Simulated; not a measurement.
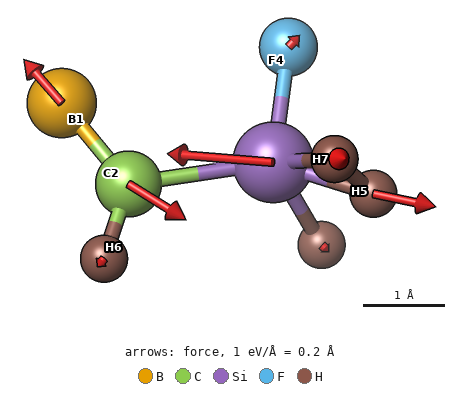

Starting geometry of CH4BFSi with the computed forces as red arrows. A ball-and-stick model, seen at a tilt.



Theory: RKS PBE-D4/def2-SVP.

Input file:
```yaml
crystal:
  periodic: [false, false, false]
  atoms:
    - {symbol: B, position_ang: [-0.629631, 1.516460, -0.426907]}
    - {symbol: C, position_ang: [0.112716, 0.787525, 0.464142]}
    - {symbol: Si, position_ang: [0.291091, -0.997073, 0.089112]}
    - {symbol: F, position_ang: [-0.507947, -1.301189, -1.271821]}
    - {symbol: H, position_ang: [1.201504, -2.060470, 0.327296]}
    - {symbol: H, position_ang: [0.598829, 1.162202, 1.359440]}
    - {symbol: H, position_ang: [1.705647, -1.390247, -0.132341]}
    - {symbol: H, position_ang: [-0.294679, -1.859134, 1.146616]}
basis:
  gaussian: {orbitals: def2-SVP}
hamiltonian: {xc: pbe, dispersion: d4}
relax: {f_tol: 0.03, max_steps: 250}
```

Launched with:
```bash
dft run in.yaml --threads 2 --pin off --events-out ev --progress --plain --max-ram 4352MiB
```

> What follows when this structure is relaxed?

It isn't relaxed: the largest force vector, on Si3, is 7.57 eV/Å. The final displacements follow the starting forces only in part (cosine between the two patterns 0.34). H5 moves most after the best rigid fit: 1.17 Å. Largest moves by element: H 1.17 Å, Si 0.78 Å, B 0.67 Å, F 0.38 Å, C 0.27 Å. Near-neighbour distances that change, for instance: Si3–H5 1.420 → 2.848 Å, Si3–H7 1.485 → 2.912 Å, H5–H7 0.956 → 0.770 Å, B1–C2 1.370 → 1.513 Å. Bonds break: Si3–H5 (1.42 → 2.85 Å), Si3–H7 (1.48 → 2.91 Å). Bond angles that change, for instance: C2–Si3–H8 112.4° → 130.4°, C2–Si3–F4 108.0° → 122.2°, B1–C2–H6 126.6° → 122.0°. After 19 geometry steps the energy has fallen by 2.545 eV. Largest force component: 5.5 eV/Å at the start, 0.015 eV/Å at the end.

Timing: the run behind this (8 atoms in its input) needed 29 s of wall time on 2 threads of Arm Neoverse V1. The host was shared with other jobs. The program was a development build.
